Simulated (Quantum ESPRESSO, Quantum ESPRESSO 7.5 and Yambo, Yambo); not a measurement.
# Quasiparticle gap of BaF2 (1T monolayer) in Yambo

Wanted: ground state, empty states, screening and self-energy for BaF2 (1T monolayer).

Program: Quantum ESPRESSO 7.5 and Yambo 5.3.0. Level of theory: PBE and many-body steps on it, plane waves. Results are calculated unless marked as measured.

**1. Starting point**

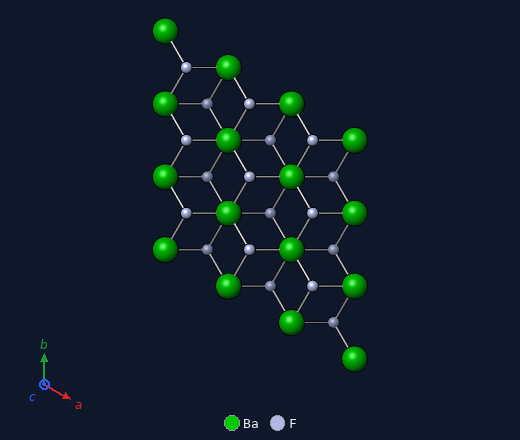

The cell as given, from above (barium green, fluorine light blue). 3×3×1 cells are drawn. Some periodic images of atoms are drawn too.

The cell holds 3 atoms: 1 Ba and 2 F. Its edges and angles: a = 4.217 Å, b = 4.217 Å, c = 15.000 Å, α = 90.0°, β = 90.0°, γ = 120.0°. Vacuum lies along c.

The structure was relaxed with PBE. The runs that relaxed it are not among those shown. Spin-orbit coupling is left out unless a step names it.

**2. Ground state**

This step: Quantum ESPRESSO 7.5; DFT, PBE, plane waves, norm-conserving pseudopotentials.

The ground-state density comes first.

The input, pw.in:

```
&control
  calculation = 'scf'
  prefix = 'x'
  outdir = 'o'
  pseudo_dir = 'pseudo'
/
&system
  ibrav = 0
  nat = 3
  ntyp = 2
  ecutwfc = 72.0
  nbnd = 17
  force_symmorphic = .true.
/
&electrons
  conv_thr = 1e-10
  electron_maxstep = 80
  mixing_beta = 0.5
/
ATOMIC_SPECIES
  Ba 137.33 Ba.upf
  F 18.998 F.upf
CELL_PARAMETERS angstrom
  4.2167468358 0.0000000000 0.0000000000
  -2.1083734179 3.6518098811 0.0000000000
  0.0000000000 0.0000000000 15.0000000000
ATOMIC_POSITIONS crystal
  Ba 0.0000000000 0.0000000000 0.5000000000
  F 0.3333333333 0.6666666667 0.5651331561
  F 0.6666666667 0.3333333333 0.4348668439
K_POINTS automatic
  9 9 1 0 0 0
```

The run is started by

```sh
$ OMP_NUM_THREADS=1 mpirun -n 4 pw.x -nk 4 -in pw.in > pw.out
```

Output:

```text
Program PWSCF v.7.5 starts

     This program is part of the open-source Quantum ESPRESSO suite
     for quantum simulation of materials; please cite
         "P. Giannozzi et al., J. Phys.:Condens. Matter 21 395502 (2009);
         "P. Giannozzi et al., J. Phys.:Condens. Matter 29 465901 (2017);
         "P. Giannozzi et al., J. Chem. Phys. 152 154105 (2020);
     in publications or presentations arising from this work. More details at
     Message from routine setup:
     using ibrav=0 with symmetry is DISCOURAGED, use correct ibrav instead

     G-vector sticks info

     bravais-lattice index     =            0
     lattice parameter (alat)  =       7.9685  a.u.
     unit-cell volume          =    1558.7395 (a.u.)^3
     number of atoms/cell      =            3
     number of atomic types    =            2
     number of electrons       =        24.00
     number of Kohn-Sham states=           17
     kinetic-energy cutoff     =      72.0000  Ry
     charge density cutoff     =     288.0000  Ry
     scf convergence threshold =      1.0E-10
     mixing beta               =       0.5000
     number of iterations used =            8  plain     mixing
     Exchange-correlation= PBE
                           (   1   4   3   4   0   0   0)

     celldm(1)=   7.968497  celldm(2)=   0.000000  celldm(3)=   0.000000
     celldm(4)=   0.000000  celldm(5)=   0.000000  celldm(6)=   0.000000

     crystal axes: (cart. coord. in units of alat)
               a(1) = (   1.000000   0.000000   0.000000 )
               a(2) = (  -0.500000   0.866025   0.000000 )
               a(3) = (   0.000000   0.000000   3.557245 )

     reciprocal axes: (cart. coord. in units 2 pi/alat)
               b(1) = (  1.000000  0.577350 -0.000000 )
               b(2) = (  0.000000  1.154701  0.000000 )
               b(3) = (  0.000000 -0.000000  0.281116 )
     Pseudo is Norm-conserving + core correction, Zval = 10.0
     Generated using ONCVPSP code by D. R. Hamann
     Using radial grid of 1958 points,  6 beta functions with:
     Pseudo is Norm-conserving + core correction, Zval =  7.0
     Generated using ONCVPSP code by D. R. Hamann
     Using radial grid of  832 points,  5 beta functions with:
     Ba               10.00   137.33000     Ba( 1.00)
     F                 7.00    18.99800     F ( 1.00)

     12 Sym. Ops., with inversion, found

   Cartesian axes

     site n.     atom                  positions (alat units)
         1        Ba     tau(   1) = (   0.0000000   0.0000000   1.7786223  )
         2        F      tau(   2) = (  -0.0000000   0.5773503   2.0103169  )
         3        F      tau(   3) = (   0.5000000   0.2886751   1.5469277  )

     number of k points=    12
                       cart. coord. in units 2pi/alat
        k(    1) = (   0.0000000   0.0000000   0.0000000), wk =   0.0246914
        k(    2) = (   0.0000000   0.1283001   0.0000000), wk =   0.1481481
        k(    3) = (   0.0000000   0.2566001   0.0000000), wk =   0.1481481
        k(    4) = (   0.0000000   0.3849002   0.0000000), wk =   0.1481481
        k(    5) = (   0.0000000   0.5132002   0.0000000), wk =   0.1481481
        k(    6) = (   0.1111111   0.1924501   0.0000000), wk =   0.1481481
        k(    7) = (   0.1111111   0.3207501   0.0000000), wk =   0.2962963
        k(    8) = (   0.1111111   0.4490502   0.0000000), wk =   0.2962963
        k(    9) = (   0.1111111   0.5773503   0.0000000), wk =   0.1481481
        k(   10) = (   0.2222222   0.3849002   0.0000000), wk =   0.1481481
        k(   11) = (   0.2222222   0.5132002   0.0000000), wk =   0.2962963
        k(   12) = (   0.3333333   0.5773503   0.0000000), wk =   0.0493827

     Dense  grid:   128685 G-vectors     FFT dimensions: (  45,  45, 160)

     Initial potential from superposition of free atoms

     starting charge      23.9834, renormalised to      24.0000
     Starting wfcs are   13 randomized atomic wfcs +    4 random wfcs

     per-process dynamical memory:    92.8 Mb

     Self-consistent Calculation

     iteration #  1     ecut=    72.00 Ry     beta= 0.50

     total energy              =    -155.11328186 Ry
     estimated scf accuracy    <       0.54523609 Ry

     iteration #  2     ecut=    72.00 Ry     beta= 0.50

     total energy              =    -155.25447438 Ry
     estimated scf accuracy    <       0.11662528 Ry

     iteration #  3     ecut=    72.00 Ry     beta= 0.50

     total energy              =    -155.27223102 Ry
     estimated scf accuracy    <       0.00860539 Ry

     iteration #  4     ecut=    72.00 Ry     beta= 0.50

     total energy              =    -155.27290729 Ry
     estimated scf accuracy    <       0.00017160 Ry

     iteration #  5     ecut=    72.00 Ry     beta= 0.50

     total energy              =    -155.27294371 Ry
     estimated scf accuracy    <       0.00001643 Ry

     iteration #  6     ecut=    72.00 Ry     beta= 0.50

     total energy              =    -155.27294502 Ry
     estimated scf accuracy    <       0.00000179 Ry

     iteration #  7     ecut=    72.00 Ry     beta= 0.50

     total energy              =    -155.27294522 Ry
     estimated scf accuracy    <       0.00000005 Ry

     iteration #  8     ecut=    72.00 Ry     beta= 0.50

     total energy              =    -155.27294523 Ry
     estimated scf accuracy    <          2.1E-09 Ry

     iteration #  9     ecut=    72.00 Ry     beta= 0.50

     total energy              =    -155.27294523 Ry
     estimated scf accuracy    <          2.4E-10 Ry

     iteration # 10     ecut=    72.00 Ry     beta= 0.50

     End of self-consistent calculation

          k = 0.0000 0.0000 0.0000 ( 16145 PWs)   bands (ev):

   -28.2384 -23.6605 -23.5148 -13.2472 -13.0801 -13.0801  -6.0383  -6.0383
    -5.5791  -5.0604  -4.8526  -4.8526   1.3868   2.4172   3.0386   4.1204
     4.1204

          k = 0.0000 0.1283 0.0000 ( 16127 PWs)   bands (ev):

   -28.2180 -23.6624 -23.5486 -13.2707 -13.1103 -13.0868  -5.9715  -5.9354
    -5.5801  -5.0575  -4.8907  -4.8610   1.5555   2.5054   3.1853   3.8920
     4.2057

          k = 0.0000 0.2566 0.0000 ( 16059 PWs)   bands (ev):

   -28.1648 -23.6771 -23.6254 -13.3433 -13.1847 -13.0872  -5.8080  -5.7044
    -5.5897  -5.0597  -4.9241  -4.8768   1.9861   2.7094   3.5908   3.6486
     4.4422

          k = 0.0000 0.3849 0.0000 ( 16068 PWs)   bands (ev):

     [... further k-points ...]

     highest occupied, lowest unoccupied level (ev):    -4.8526    1.3868

!    total energy              =    -155.27294523 Ry
     estimated scf accuracy    <          7.6E-11 Ry

     The total energy is the sum of the following terms:
     one-electron contribution =    -450.22993454 Ry
     hartree contribution      =     232.03923323 Ry
     xc contribution           =     -35.65857813 Ry
     ewald contribution        =      98.57633422 Ry

     convergence has been achieved in  10 iterations

     XML data file, charge density, pseudopotentials, collected wavefunctions

=------------------------------------------------------------------------------=
   JOB DONE.
=------------------------------------------------------------------------------=
```

Run time: 14 s. Hardware: 4 MPI ranks of Arm Neoverse V2, shared host; peak memory 0.58 GiB; 55 s of CPU time.

Numbers from this step:

```yaml
total_energy: -2112.5960 eV
gap: 6.239 eV
k_of_the_valence_top: 0, 0, 0
k_of_the_conduction_bottom: 0, 0, 0
least_direct_gap: 6.239 eV
```

The gap is direct, at Γ.

**3. Bands along the symmetry lines**

Levels along a band path, at the cheap level, show where the edges lie and whether the meshes to come will hold them.

The input, pw.in:

```
&control
  calculation = 'bands'
  prefix = 'x'
  outdir = 'o'
  pseudo_dir = 'pseudo'
/
&system
  ibrav = 0
  nat = 3
  ntyp = 2
  ecutwfc = 72.0
  nbnd = 18
  force_symmorphic = .true.
/
&electrons
  conv_thr = 1e-9
  electron_maxstep = 80
  diago_full_acc = .true.
  diago_thr_init = 5e-6
/
ATOMIC_SPECIES
  Ba 137.33 Ba.upf
  F 18.998 F.upf
CELL_PARAMETERS angstrom
  4.2167468358 0.0000000000 0.0000000000
  -2.1083734179 3.6518098811 0.0000000000
  0.0000000000 0.0000000000 15.0000000000
ATOMIC_POSITIONS crystal
  Ba 0.0000000000 0.0000000000 0.5000000000
  F 0.3333333333 0.6666666667 0.5651331561
  F 0.6666666667 0.3333333333 0.4348668439
K_POINTS crystal
  25
  0.00000000 0.00000000 0.00000000 1
  0.06250000 0.00000000 0.00000000 1
  0.12500000 0.00000000 0.00000000 1
  0.18750000 0.00000000 0.00000000 1
  0.25000000 0.00000000 0.00000000 1
  0.31250000 0.00000000 0.00000000 1
  0.37500000 0.00000000 0.00000000 1
  0.43750000 0.00000000 0.00000000 1
  0.50000000 0.00000000 0.00000000 1
  0.47916667 0.04166667 0.00000000 1
  0.45833333 0.08333333 0.00000000 1
  0.43750000 0.12500000 0.00000000 1
  0.41666666 0.16666666 0.00000000 1
  0.39583333 0.20833333 0.00000000 1
  0.37500000 0.25000000 0.00000000 1
  0.35416666 0.29166666 0.00000000 1
  0.33333333 0.33333333 0.00000000 1
  0.29166666 0.29166666 0.00000000 1
  0.25000000 0.25000000 0.00000000 1
  0.20833333 0.20833333 0.00000000 1
  0.16666666 0.16666666 0.00000000 1
  0.12500000 0.12500000 0.00000000 1
  0.08333333 0.08333333 0.00000000 1
  0.04166667 0.04166667 0.00000000 1
  0.00000000 0.00000000 0.00000000 1
```

Output:

```text
[banner, memory and clock lines left out]
Program PWSCF v.7.5 starts

     Atomic positions and unit cell read from directory:
     o/x.save/

     Message from routine setup:
     using ibrav=0 with symmetry is DISCOURAGED, use correct ibrav instead

     G-vector sticks info

     bravais-lattice index     =            0
     lattice parameter (alat)  =       7.9685  a.u.
     unit-cell volume          =    1558.7395 (a.u.)^3
     number of atoms/cell      =            3
     number of atomic types    =            2
     number of electrons       =        24.00
     number of Kohn-Sham states=           18
     kinetic-energy cutoff     =      72.0000  Ry
     charge density cutoff     =     288.0000  Ry
     Exchange-correlation= PBE
                           (   1   4   3   4   0   0   0)

     celldm(1)=   7.968497  celldm(2)=   0.000000  celldm(3)=   0.000000
     celldm(4)=   0.000000  celldm(5)=   0.000000  celldm(6)=   0.000000

     crystal axes: (cart. coord. in units of alat)
               a(1) = (   1.000000   0.000000   0.000000 )
               a(2) = (  -0.500000   0.866025   0.000000 )
               a(3) = (   0.000000   0.000000   3.557245 )

     reciprocal axes: (cart. coord. in units 2 pi/alat)
               b(1) = (  1.000000  0.577350 -0.000000 )
               b(2) = (  0.000000  1.154701  0.000000 )
               b(3) = (  0.000000 -0.000000  0.281116 )
     Pseudo is Norm-conserving + core correction, Zval = 10.0
     Generated using ONCVPSP code by D. R. Hamann
     Using radial grid of 1958 points,  6 beta functions with:
     Pseudo is Norm-conserving + core correction, Zval =  7.0
     Generated using ONCVPSP code by D. R. Hamann
     Using radial grid of  832 points,  5 beta functions with:
     Ba               10.00   137.33000     Ba( 1.00)
     F                 7.00    18.99800     F ( 1.00)

     12 Sym. Ops., with inversion, found

   Cartesian axes

     site n.     atom                  positions (alat units)
         1        Ba     tau(   1) = (   0.0000000   0.0000000   1.7786223  )
         2        F      tau(   2) = (  -0.0000000   0.5773503   2.0103169  )
         3        F      tau(   3) = (   0.5000000   0.2886751   1.5469277  )

     number of k points=    25
                       cart. coord. in units 2pi/alat
        k(    1) = (   0.0000000   0.0000000   0.0000000), wk =   0.0800000
        k(    2) = (   0.0625000   0.0360844   0.0000000), wk =   0.0800000
        k(    3) = (   0.1250000   0.0721688   0.0000000), wk =   0.0800000
[...]
[... 13 further rows ...]
        k(   24) = (   0.0416667   0.0721688   0.0000000), wk =   0.0800000
        k(   25) = (   0.0000000   0.0000000   0.0000000), wk =   0.0800000

     Dense  grid:   128685 G-vectors     FFT dimensions: (  45,  45, 160)

     The potential is recalculated from file :
     o/x.save/charge-density

     Starting wfcs are   13 randomized atomic wfcs +    5 random wfcs

     Band Structure Calculation

     End of band structure calculation

          k = 0.0000 0.0000 0.0000 ( 16145 PWs)   bands (ev):

   -28.2385 -23.6604 -23.5147 -13.2472 -13.0801 -13.0801  -6.0383  -6.0383
    -5.5790  -5.0603  -4.8525  -4.8525   1.3868   2.4172   3.0386   4.1204
     4.1204   4.2089

          k = 0.0625 0.0361 0.0000 ( 16109 PWs)   bands (ev):

   -28.2318 -23.6609 -23.5258 -13.2543 -13.0900 -13.0829  -6.0164  -6.0046
[...]
4.1478   4.2347

          k = 0.1250 0.0722 0.0000 ( 16095 PWs)   bands (ev):

[...]
4.2276   4.3046

[...]
k = 0.0417 0.0722 0.0000 ( 16103 PWs)   bands (ev):

[...]
4.1537   4.2452

          k = 0.0000 0.0000 0.0000 ( 16145 PWs)   bands (ev):

   -28.2385 -23.6604 -23.5147 -13.2472 -13.0801 -13.0801  -6.0383  -6.0383
    -5.5790  -5.0603  -4.8525  -4.8525   1.3868   2.4172   3.0386   4.1204
     4.1204   4.2089

     XML data file, pseudopotentials, collected wavefunctions
```

The job ended after 11 s (4 MPI ranks; peak memory 0.45 GiB; 44 s of CPU time).

This step gave:

```yaml
gap: 6.238 eV
k_of_the_valence_top: 0.1667, 0.1667, 0
k_of_the_conduction_bottom: 0, 0, 0
least_direct_gap: 6.239 eV
```

The gap is 6.238 eV, −0.001 eV from the run before at this level.

Electronic bands along the path, in eV, zero at the top of the highest filled band:

```
point  band 9  band 10  band 11  band 12  band 13  band 14  band 15  band 16
    Γ   -0.73    -0.21     0.00     0.00     6.24     7.27     7.89     8.97
    M   -0.21    -0.14    -0.08    -0.02     7.55     7.95     9.28     9.41
    K   -0.30    -0.26    -0.26    -0.08     8.00     8.21     8.21    10.03
    Γ   -0.73    -0.21     0.00     0.00     6.24     7.27     7.89     8.97
```

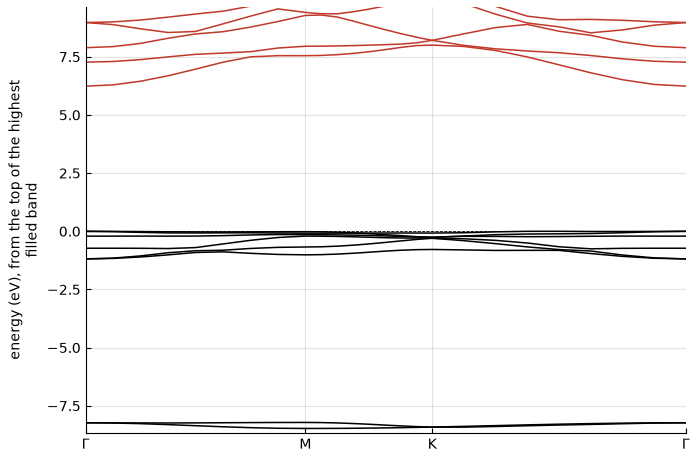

Electronic bands along the path; lines of filled and empty bands in two colours.

**4. Empty states on the mesh, 6×6×1 mesh, 194 bands**

The sums over transitions need many empty states on a uniform mesh; this step solves for them.

The input, pw.in:

```
&control
  calculation = 'nscf'
  prefix = 'x'
  outdir = 'o'
  pseudo_dir = 'pseudo'
/
&system
  ibrav = 0
  nat = 3
  ntyp = 2
  ecutwfc = 72.0
  nbnd = 194
  force_symmorphic = .true.
/
&electrons
  conv_thr = 1e-9
  electron_maxstep = 80
  diago_full_acc = .true.
  diago_thr_init = 5e-6
/
ATOMIC_SPECIES
  Ba 137.33 Ba.upf
  F 18.998 F.upf
CELL_PARAMETERS angstrom
  4.2167468358 0.0000000000 0.0000000000
  -2.1083734179 3.6518098811 0.0000000000
  0.0000000000 0.0000000000 15.0000000000
ATOMIC_POSITIONS crystal
  Ba 0.0000000000 0.0000000000 0.5000000000
  F 0.3333333333 0.6666666667 0.5651331561
  F 0.6666666667 0.3333333333 0.4348668439
K_POINTS automatic
  6 6 1 0 0 0
```

Output:

```text
[banner, memory and clock lines left out]
Program PWSCF v.7.5 starts

     Atomic positions and unit cell read from directory:
     o/x.save/

     Message from routine setup:
     using ibrav=0 with symmetry is DISCOURAGED, use correct ibrav instead

     G-vector sticks info

     bravais-lattice index     =            0
     lattice parameter (alat)  =       7.9685  a.u.
     unit-cell volume          =    1558.7395 (a.u.)^3
     number of atoms/cell      =            3
     number of atomic types    =            2
     number of electrons       =        24.00
     number of Kohn-Sham states=          194
     kinetic-energy cutoff     =      72.0000  Ry
     charge density cutoff     =     288.0000  Ry
     Exchange-correlation= PBE
                           (   1   4   3   4   0   0   0)

     celldm(1)=   7.968497  celldm(2)=   0.000000  celldm(3)=   0.000000
     celldm(4)=   0.000000  celldm(5)=   0.000000  celldm(6)=   0.000000

     crystal axes: (cart. coord. in units of alat)
               a(1) = (   1.000000   0.000000   0.000000 )
               a(2) = (  -0.500000   0.866025   0.000000 )
               a(3) = (   0.000000   0.000000   3.557245 )

     reciprocal axes: (cart. coord. in units 2 pi/alat)
               b(1) = (  1.000000  0.577350 -0.000000 )
               b(2) = (  0.000000  1.154701  0.000000 )
               b(3) = (  0.000000 -0.000000  0.281116 )
     Pseudo is Norm-conserving + core correction, Zval = 10.0
     Generated using ONCVPSP code by D. R. Hamann
     Using radial grid of 1958 points,  6 beta functions with:
     Pseudo is Norm-conserving + core correction, Zval =  7.0
     Generated using ONCVPSP code by D. R. Hamann
     Using radial grid of  832 points,  5 beta functions with:
     Ba               10.00   137.33000     Ba( 1.00)
     F                 7.00    18.99800     F ( 1.00)

     12 Sym. Ops., with inversion, found

   Cartesian axes

     site n.     atom                  positions (alat units)
         1        Ba     tau(   1) = (   0.0000000   0.0000000   1.7786223  )
         2        F      tau(   2) = (  -0.0000000   0.5773503   2.0103169  )
         3        F      tau(   3) = (   0.5000000   0.2886751   1.5469277  )

     number of k points=     7
                       cart. coord. in units 2pi/alat
        k(    1) = (   0.0000000   0.0000000   0.0000000), wk =   0.0555556
        k(    2) = (   0.0000000   0.1924501   0.0000000), wk =   0.3333333
        k(    3) = (   0.0000000   0.3849002   0.0000000), wk =   0.3333333
        k(    4) = (   0.0000000  -0.5773503   0.0000000), wk =   0.1666667
        k(    5) = (   0.1666667   0.2886751   0.0000000), wk =   0.3333333
        k(    6) = (   0.1666667   0.4811252   0.0000000), wk =   0.6666667
        k(    7) = (   0.3333333   0.5773503   0.0000000), wk =   0.1111111

     Dense  grid:   128685 G-vectors     FFT dimensions: (  45,  45, 160)

     The potential is recalculated from file :
     o/x.save/charge-density

     Starting wfcs are   13 randomized atomic wfcs +  181 random wfcs

     Band Structure Calculation

     End of band structure calculation

          k = 0.0000 0.0000 0.0000 ( 16145 PWs)   bands (ev):

   -28.2385 -23.6604 -23.5147 -13.2472 -13.0801 -13.0801  -6.0383  -6.0383
    -5.5790  -5.0603  -4.8525  -4.8525   1.3868   2.4172   3.0386   4.1204
     4.1204   4.2089   4.8128   5.3144   6.7164   6.7164   7.5673   9.1164
[...]
[... 13 further rows ...]
[...]
48.1696  48.1696

          k = 0.0000 0.1925 0.0000 ( 16057 PWs)   bands (ev):

[...]
[... 13 further rows ...]
[...]
47.7352  48.3379

          k = 0.0000 0.3849 0.0000 ( 16068 PWs)   bands (ev):

[...]
23.3846  23.8615  24.1759  24.3079  24.5554  24.9184  25.0039  25.4738
     [... 13 further rows ...]
    47.4161  47.5219  47.6123  47.6507  47.8261  48.0682  48.1490  48.2015
    48.7578  48.7922

          k = 0.0000-0.5774 0.0000 ( 16072 PWs)   bands (ev):

     [... further k-points ...]

     highest occupied, lowest unoccupied level (ev):    -4.8513    1.3868

     XML data file, pseudopotentials, collected wavefunctions
```

Wall time 55 s (4 MPI ranks); peak memory 1.3 GiB; 3.7 min of CPU time.

This step gave:

* gap: 6.238 eV
* k of the valence top: 0.1667, 0.1667, 0
* k of the conduction bottom: 0, 0, 0
* least direct gap: 6.239 eV
* k points computed: 7
* lowest point of the top converged band, above the valence top: 53.0209 eV

On this mesh the gap is 6.238 eV.

[end of part 1 of 2]

[Paths, hosts, dates, memory and timing lines, banners, echoed tables and standing remarks are left out of the program output.]

[Logs are printed without paths, hosts, clocks, repeated set-up lines and the standing remarks that a program may print on its own settings, such as how far it seeks lower states.]

[Runs of the session that timed out or met a known fault of the program may be left out.]

[Hosts, paths, dates, database ids (printed as entryN), source tags and the programs' standing remarks are cut or masked in the printed files.]
